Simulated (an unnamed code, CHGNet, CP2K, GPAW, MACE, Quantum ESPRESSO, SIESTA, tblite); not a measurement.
## SIESTA on wurtzite SiC, size series (72 atoms): settings against a plane-wave reference

Wanted: SIESTA inputs and outputs for wurtzite SiC, size series (72 atoms), checked against a plane-wave reference.

Main program and level: SIESTA 5.4.2; the method is named at each step.

## (1) Starting point

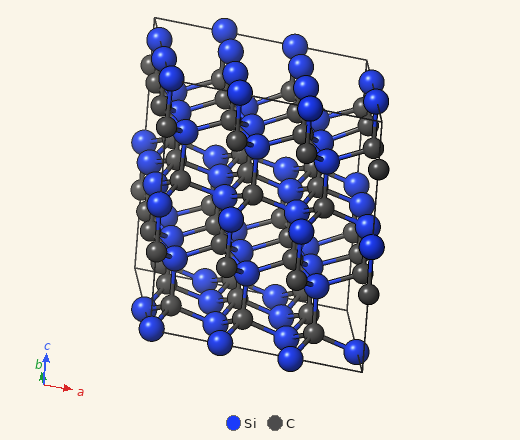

Start, viewed slightly off an axis; silicon blue, carbon dark grey. Bonds to atoms that aren't drawn are left out. Some periodic images of atoms are drawn too.

The cell holds 72 atoms: 36 Si and 36 C. Cell: a = 9.228 Å, b = 9.228 Å, c = 10.096 Å, α = 90.0°, β = 90.0°, γ = 120.0°. It derives from SiC (wurtzite), repeated 3×3×2. Wurtzite SiC (a = 3.076 Å, c = 5.048 Å), 3 x 3 x 2 conventional cells; ideal positions. Then every atom was moved at random, 0.03 Å r.m.s. a Cartesian component.

The yardstick, on the same geometry:

| Item | Value |
| --- | --- |
| method | Kohn-Sham DFT, PBE, PAW, plane waves (unnamed code); cutoff 420 eV, Γ point, fermi-dirac smearing of 0.05 eV; PAW set soft_2 |
| r.m.s. force component | 0.9796 eV/Å |
| longest force | 4.452 eV/Å |
| pressure | 5.148 GPa |
| gap (highest filled to lowest empty level) | 1.998 eV |
| SCF cycles | 7 |
| time | 6.8 s on 4 threads of Arm Neoverse V1, shared host |
| CPU time | 22 s |

## (2) PBE, DZP, shift 0.01 Ry, mesh 300 Ry

Method: Kohn-Sham DFT, PBE, PseudoDojo 0.4.1 norm-conserving pseudopotentials (converted to PSML), numerical atomic orbitals (DZP), diagonalisation.

The .psml files are PseudoDojo norm-conserving potentials that we converted to this format, checked against plane waves on the same files for H, C, O, Si, Ge and Ca alone.

input.fdf reads:

```
SystemLabel cell
NumberOfAtoms 72
NumberOfSpecies 2
%block ChemicalSpeciesLabel
  1 14 Si
  2 6 C
%endblock ChemicalSpeciesLabel
LatticeConstant 1.0 Ang
%block LatticeVectors
  9.22800 0.00000 0.00000
  -4.61400 7.99168 0.00000
  0.00000 0.00000 10.09600
%endblock LatticeVectors
PAO.BasisSize DZP
PAO.EnergyShift 0.01 Ry
XC.Functional GGA
XC.Authors PBE
MeshCutoff 300 Ry
%block kgrid_Monkhorst_Pack
  1 0 0 0.0
  0 1 0 0.0
  0 0 1 0.0
%endblock kgrid_Monkhorst_Pack
SolutionMethod diagon
OccupationFunction FD
ElectronicTemperature 580 K
SCF.Mixer.Method Pulay
SCF.Mixer.Weight 0.15
SCF.Mixer.History 8
SCF.Mix Hamiltonian
MaxSCFIterations 300
SCF.DM.Tolerance 1e-04
SCF.H.Tolerance 1.0e-3 eV
WriteForces T
Write.HirshfeldPop T
Write.VoronoiPop T
Write.DM F
Write.H F
XML.Write F
AtomicCoordinatesFormat Fractional
%block AtomicCoordinatesAndAtomicSpecies
  0.00790 0.00894 0.00317 1
  0.10932 0.22534 0.05961 2
  0.10937 0.21982 0.24977 1
  0.00141 1.00000 0.31162 2
  0.99777 0.99682 0.50083 1
  0.10631 0.21872 0.56114 2
  0.11349 0.22816 0.75296 1
  0.00243 0.00328 0.80947 2
  0.99643 0.33193 0.99889 1
  0.11287 0.56274 0.06335 2
  0.11583 0.55566 0.24901 1
  0.99775 0.33948 0.31070 2
  0.00352 0.33141 0.49943 1
  0.11087 0.55236 0.56191 2
  0.10364 0.55059 0.74867 1
  0.00101 0.33240 0.81313 2
  0.99942 0.66467 0.99322 1
  0.11065 0.88879 0.06515 2
  0.11112 0.88343 0.25179 1
  0.00455 0.67058 0.30774 2
  0.99969 0.66961 0.50264 1
  0.11669 0.89003 0.56490 2
  0.10809 0.88768 0.74922 1
  0.99983 0.66594 0.82131 2
  0.33049 0.00474 0.00204 1
  0.44517 0.21725 0.06476 2
  0.44879 0.21980 0.24700 1
  0.33248 0.99799 0.30666 2
  0.33540 0.00166 0.49664 1
  0.44689 0.21751 0.56130 2
  0.45062 0.22424 0.75291 1
  0.33359 0.00409 0.80994 2
  0.33229 0.32847 0.99778 1
  0.44707 0.56336 0.06230 2
  0.44330 0.55451 0.24884 1
  0.33031 0.33255 0.31613 2
  0.32906 0.33400 0.50340 1
  0.44843 0.56207 0.56509 2
  0.45122 0.56306 0.74896 1
  0.32953 0.33402 0.81133 2
  0.33534 0.66942 0.00245 1
  0.44472 0.88942 0.05931 2
  0.43856 0.88482 0.25164 1
  0.32825 0.66315 0.31086 2
  0.33316 0.67156 0.50245 1
  0.44380 0.88254 0.56105 2
  0.44351 0.88864 0.74464 1
  0.32633 0.66088 0.81515 2
  0.66170 0.99524 0.99724 1
  0.78118 0.22085 0.06364 2
  0.77726 0.22222 0.25148 1
  0.66202 0.99782 0.31130 2
  0.66543 0.99617 0.50617 1
  0.78295 0.22527 0.56432 2
  0.77932 0.22021 0.74985 1
  0.66162 0.00091 0.81734 2
[... 12 atom lines left out ...]
  0.66253 0.66156 0.50334 1
  0.78492 0.89085 0.56274 2
  0.77986 0.89139 0.75268 1
  0.66585 0.66323 0.81700 2
%endblock AtomicCoordinatesAndAtomicSpecies
```

The run is started by

```
OMP_NUM_THREADS=1 mpirun -np 2 siesta < input.fdf > output.txt
```

Log:

```text
Version         : 5.4.2
reinit: System Name:
reinit: System Label: cell
initatom: Reading input for the pseudopotentials and atomic orbitals ----------
Species number:   1 Atomic number:   14 Label: Si
Species number:   2 Atomic number:    6 Label: C
Ground state valence configuration (from tables):   3s02  3p02  3d00  4f00
Ground state valence configuration (from tables):   2s02  2p02  3d00  4f00
---- Processing specs for species: Si
GGA--PBE XC_GGA_X_PBE--XC_GGA_C_PBE pb
---- Processing specs for species: C
GGA--PBE XC_GGA_X_PBE--XC_GGA_C_PBE pb
Si pseudopotential only contains V_ls up to l=2 -- lmxkb reset.
C pseudopotential only contains V_ls up to l=1 -- lmxkb reset.
Using PAO.SplitTailNorm
%block ChemicalSpeciesLabel
    1   14 Si                      # Species index, atomic number, species label
    2    6 C                       # Species index, atomic number, species label
%endblock ChemicalSpeciesLabel
%block PAO.Basis                 # Define Basis set
Si                    2                    # Species label, number of l-shells
 n=3   0   2                         # n, l, Nzeta
   5.392      3.847
   1.000      1.000
 n=3   1   2 P   1                   # n, l, Nzeta, Polarization, NzetaPol
   6.844      4.952
   1.000      1.000
C                     2                    # Species label, number of l-shells
 n=2   0   2                         # n, l, Nzeta
   4.484      3.048
   1.000      1.000
 n=2   1   2 P   1                   # n, l, Nzeta, Polarization, NzetaPol
   5.436      3.692
   1.000      1.000
%endblock PAO.Basis
coor:   Atomic-coordinates input format  =     Fractional
siesta: System type = bulk
initatomlists: Number of atoms, orbitals, and projectors:     72   936   936
siesta: ******************** Simulation parameters ****************************
Total number of electrons:   288.000000
Total ionic charge:   288.000000
 Kpoints in:            1 . Kpoints trimmed:            1
siesta: k-grid: Number of k-points = 1
siesta: k-points from Monkhorst-Pack grid
siesta: k-cutoff (effective) =     4.614 Ang
siesta: k-point supercell and displacements
siesta: k-grid:     1     0     0      0.000
siesta: k-grid:     0     1     0      0.000
siesta: k-grid:     0     0     1      0.000
                     ====================================
                        Single-point calculation
                     ====================================
outcell: Unit cell vectors (Ang):
        9.228000    0.000000    0.000000
       -4.614000    7.991680    0.000000
        0.000000    0.000000   10.096000
outcell: Cell vector modules (Ang)   :    9.228000    9.227998   10.096000
outcell: Cell angles (23,13,12) (deg):     90.0000     90.0000    120.0000
outcell: Cell volume (Ang**3)        :    744.5520
Gamma-point calculation with multiply-connected orbital pairs
Gamma-point calculation with multiply-connected orbital pairs
Folding of H and S implicitly performed
Folding of H and S implicitly performed
new_DM -- step:     1
Initializing Density Matrix...
Attempting to read DM from file... Failed...
DM filled with atomic data:
InitMesh: MESH = 90 x 90 x 108 = 874800
InitMesh: Mesh cutoff (required, used) =   300.000   316.265 Ry
stepf: Fermi-Dirac step function
        iscf     Eharris(eV)        E_KS(eV)     FreeEng(eV)     dDmax    Ef(eV) dHmax(eV)
   scf:    1    -9683.329578    -9974.824077    -9974.824077  1.833253 -4.878825  7.345671
   scf:    2   -10039.720293   -10009.434851   -10009.434851  0.062102 -5.214979  4.211360
   scf:    3   -10047.190716   -10034.092995   -10034.092995  0.102249 -4.708623  1.057312
   scf:    4   -10034.519985   -10034.485412   -10034.485413  0.018586 -4.632742  0.369726
   scf:    5   -10034.419272   -10034.485193   -10034.485193  0.003200 -4.627689  0.381116
   scf:    6   -10034.530421   -10034.517378   -10034.517378  0.003494 -4.621052  0.071364
[...]
scf:   10   -10034.525498   -10034.525483   -10034.525483  0.000096 -4.608909  0.001398
   scf:   11   -10034.525489   -10034.525486   -10034.525486  0.000110 -4.608955  0.000407
   scf:   12   -10034.525486   -10034.525486   -10034.525486  0.000024 -4.608963  0.000276
SCF Convergence by DM+H criterion
max |DM_out - DM_in|         :     0.0000241164
max |H_out - H_in|      (eV) :     0.0002764757
SCF cycle converged after 12 iterations
Using DM_out to compute the final energy and forces
siesta: E_KS(eV) =           -10034.5255
siesta: E_KS - E_eggbox =    -10034.5255
siesta: Atomic forces (eV/Ang):
     1   -0.666001   -2.090179   -0.409053
     2    0.882097    0.326311    0.602836
     3   -0.355437    0.650675    0.370295
     4   -0.162630   -0.324952   -0.085544
     5    0.995011    0.530073   -0.490990
     6    0.887513    0.355124    0.591245
[...]
70   -1.526498   -1.109268    0.695221
    71   -0.205395   -0.247501    0.115559
    72    0.173874    1.113631   -1.697507
----------------------------------------
   Tot   -0.000733    0.002155   -0.004993
----------------------------------------
   Max    4.648680
   Res    1.023562    sqrt( Sum f_i^2 / 3N )
----------------------------------------
   Max    4.648680    constrained
Stress tensor Voigt[x,y,z,yz,xz,xy] (kbar):      -77.66      -79.55      -67.16        2.77        1.20       -9.80
(Free)E + p*V (eV/cell)    -9999.7700
Target enthalpy (eV/cell)   -10034.5255
siesta: Program's energy decomposition (eV):
siesta: Ebs     =     -3383.737383
siesta: Eions   =     17139.289419
siesta: Ena     =      4831.537586
siesta: Ekin    =      5773.149254
siesta: Enl     =       307.677478
siesta: DEna    =      -134.870232
siesta: DUscf   =        37.762746
siesta: Ex      =     -3330.112700
siesta: Ec      =      -380.380199
siesta: Exc     =     -3710.492899
siesta: Eharris =    -10034.525486
siesta: Etot    =    -10034.525486
siesta: FreeEng =    -10034.525486
siesta: Final energy (eV):
siesta:  Band Struct. =   -3383.737383
siesta:       Kinetic =    5773.149254
siesta:       Hartree =    1184.102951
siesta:         Exch. =   -3330.112700
siesta:         Corr. =    -380.380199
siesta:   Exch.-corr. =   -3710.492899
siesta:  Ion-electron =   -7514.409583
siesta:       Ion-ion =   -5766.875209
siesta:         Total =  -10034.525486
siesta:         Fermi =      -4.608963
siesta: Stress tensor (static) (eV/Ang**3):
siesta:    -0.048470   -0.006119    0.000750
siesta:    -0.006119   -0.049649    0.001729
siesta:     0.000750    0.001729   -0.041920
siesta: Cell volume =        744.551964 Ang**3
siesta: Pressure (static):
siesta:                Solid            Molecule  Units
siesta:           0.00050841          0.00003211  Ry/Bohr**3
siesta:           0.04667970          0.00294831  eV/Ang**3
siesta:          74.78911989          4.72371218  kBar
    Orbital volume contribution        =          40.902524 eV
    (Free)E + p_basis*V_orbitals       =       -9993.622962 eV
    (Free)Eharris+ p_basis*V_orbitals  =       -9993.622962 eV
Hirshfeld Atomic Populations:
Atom #   charge [q] valence [e]  Species
     1     0.275545    3.724455  Si
     2    -0.272706    4.272706  C
     3     0.275350    3.724650  Si
     4    -0.275396    4.275396  C
     5     0.278586    3.721414  Si
     6    -0.274103    4.274103  C
     7     0.275049    3.724951  Si
     8    -0.274524    4.274524  C
     9     0.279718    3.720282  Si
    10    -0.275855    4.275855  C
    11     0.263412    3.736588  Si
    12    -0.274574    4.274574  C
[...]
--------------------
 Total    -0.000016
Voronoi Atomic Populations:
Atom #   charge [q] valence [e]  Species
[...]
67     0.376282    3.623718  Si
    68    -0.382885    4.382885  C
    69     0.386032    3.613968  Si
    70    -0.382357    4.382357  C
    71     0.378877    3.621123  Si
    72    -0.381258    4.381258  C
--------------------
 Total    -0.000015
```

Hardware: 2 MPI ranks of Arm Neoverse V1, shared host.

Banners, paths, timers and routine set-up lines are dropped from the logs unmarked, and long logs keep their key lines alone; longer cuts are marked.

Compared with the plane-wave run:

```yaml
r_m_s_force_component: 1.024 eV/Å
r_m_s_difference_of_force_components: 55.43 meV/Å
longest_difference_of_force_vectors: 225.6 meV/Å
force_difference_over_r_m_s_force: 5.658 %
slope_of_forces_against_the_reference_s: 1.044
correlation_of_force_components: 0.9994
spacing_of_highest_filled_and_lowest_empty_level: 1.965 eV
gap_difference: -0.0326 eV
pressure: 7.479 GPa
pressure_difference: 2.331 GPa
```

Length of the force difference by element (eV/Å):

| element | atoms | mean | most |
| --- | --- | --- | --- |
| C | 36 | 0.093 | 0.23 |
| Si | 36 | 0.081 | 0.17 |

Levels nearest the highest filled one (eV from it): -1.04, -1.00, -0.93, -0.92, -0.89, -0.82, -0.73, -0.72, -0.62, -0.18, -0.06, 0.00, 1.97, 1.99, 3.06, 3.07, 3.10, 3.12, 3.15, 3.16, 3.45, 3.50, 3.58, 3.58.

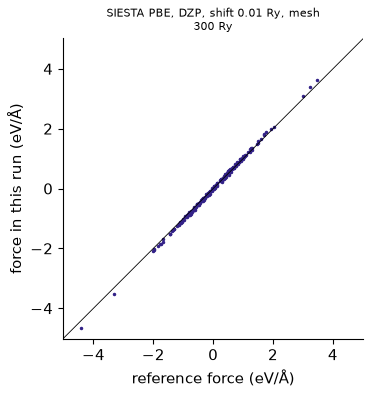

Force components against those of the reference; the line marks equality.

The surroundings of C24, which bears the longest force, nearest first, numbered as they follow in the input and with coordinates relative to it.

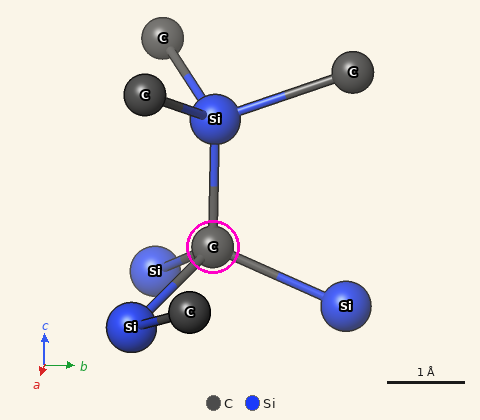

The atoms of the table, within 3.0 Å (arrows a, b, c point along x, y, z); some may hide others; the central atom is ringed.

```
atom      x      y      z  distance (Å)  bonds  Hirshfeld charge (e)     Fx     Fy  Fz (eV/Å)
 C24   0.00   0.00   0.00          0.00      4                 -0.28  -0.52   0.02      -4.65
Si17   0.00  -0.01   1.74          1.74      4                  0.27   0.11   0.98       3.62
Si15   1.49  -0.92  -0.73          1.90      4                  0.27   0.91   0.79       0.75
Si23  -0.02   1.77  -0.73          1.92      4                  0.28   0.82   0.47       0.94
Si63  -1.55  -0.87  -0.80          1.95      4                  0.28   0.54  -0.27       3.11
 C58  -1.51  -0.85   2.39          2.95      4                 -0.27  -1.18  -1.51       0.47
 C10   1.52  -0.82   2.44          2.99      4                 -0.28   0.53  -1.35      -0.62
 C48   3.04  -0.04  -0.06          3.04      4                 -0.28   0.54   1.00      -1.12
 C18  -0.01   1.78   2.46          3.04      4                 -0.28  -0.14   0.31      -0.92
```

Forces lie 5.7 % from the reference's.

## (3) PBE, TZP, shift 0.01 Ry, mesh 300 Ry

Method: Kohn-Sham DFT, PBE, PseudoDojo 0.4.1 norm-conserving pseudopotentials (converted to PSML), numerical atomic orbitals (TZP), diagonalisation.

input.fdf: that of step 2 with these lines changed.

```diff
@@ -13,3 +13,3 @@
 %endblock LatticeVectors
-PAO.BasisSize DZP
+PAO.BasisSize TZP
 PAO.EnergyShift 0.01 Ry
```

Log:

```text
Version         : 5.4.2
reinit: System Name:
reinit: System Label: cell
initatom: Reading input for the pseudopotentials and atomic orbitals ----------
Species number:   1 Atomic number:   14 Label: Si
Species number:   2 Atomic number:    6 Label: C
Ground state valence configuration (from tables):   3s02  3p02  3d00  4f00
[... lines left out ...]
        iscf     Eharris(eV)        E_KS(eV)     FreeEng(eV)     dDmax    Ef(eV) dHmax(eV)
[... lines left out ...]
SCF Convergence by DM+H criterion
[... lines left out ...]
SCF cycle converged after 12 iterations
[... lines left out ...]
   Max    4.618682
[... lines left out ...]
   Max    4.618682    constrained
Stress tensor Voigt[x,y,z,yz,xz,xy] (kbar):      -77.73      -79.61      -68.80        2.87        1.20       -9.93
[... lines left out ...]
siesta: FreeEng =    -10038.667397
[... lines left out ...]
siesta:         Fermi =      -4.616866
[... lines left out ...]
siesta:           0.00051242          0.00003137  Ry/Bohr**3
siesta:           0.04704829          0.00288006  eV/Ang**3
siesta:          75.37966923          4.61436434  kBar
    Orbital volume contribution        =          51.245621 eV
    (Free)E + p_basis*V_orbitals       =       -9987.421776 eV
    (Free)Eharris+ p_basis*V_orbitals  =       -9987.421776 eV
Hirshfeld Atomic Populations:
Atom #   charge [q] valence [e]  Species
     1     0.276645    3.723355  Si
     2    -0.273607    4.273607  C
     3     0.276484    3.723516  Si
     4    -0.276504    4.276504  C
     5     0.279629    3.720371  Si
     6    -0.275046    4.275046  C
[...]
--------------------
 Total    -0.000020
Voronoi Atomic Populations:
Atom #   charge [q] valence [e]  Species
[...]
69     0.392218    3.607782  Si
    70    -0.388925    4.388925  C
    71     0.385286    3.614714  Si
    72    -0.387592    4.387592  C
--------------------
 Total    -0.000020
```

Against the reference:

- r.m.s. force component: 1.028 eV/Å
- r.m.s. difference of force components: 57.48 meV/Å
- longest difference of force vectors: 196.1 meV/Å
- force difference over r.m.s. force: 5.868 %
- slope of forces against the reference's: 1.048
- correlation of force components: 0.9995
- gap (highest filled to lowest empty level): 1.996 eV
- gap difference: -0.0022 eV
- pressure: 7.538 GPa
- pressure difference: 2.39 GPa

Against the first run (5.7 %), the force difference from the reference is 5.9 %, with 1224 basis functions against 936: size alone doesn't set the difference here.

The run ends at a pressure of 7.54 GPa, with forces up to 4.6 eV/Å.

[end of part 1 of 2]

[Also dropped from logs without a mark: logging warnings of Python, and SIESTA's first energy breakdown and zero terms.]

[Logs are printed without paths, hosts, clocks, repeated set-up lines and the standing remarks that a program may print on its own settings, such as how far it seeks lower states.]

[Hosts, paths, dates, database ids (printed as entryN), source tags and the programs' standing remarks are cut or masked in the printed files.]

[This study's Quantum ESPRESSO runs used version 7.5.]
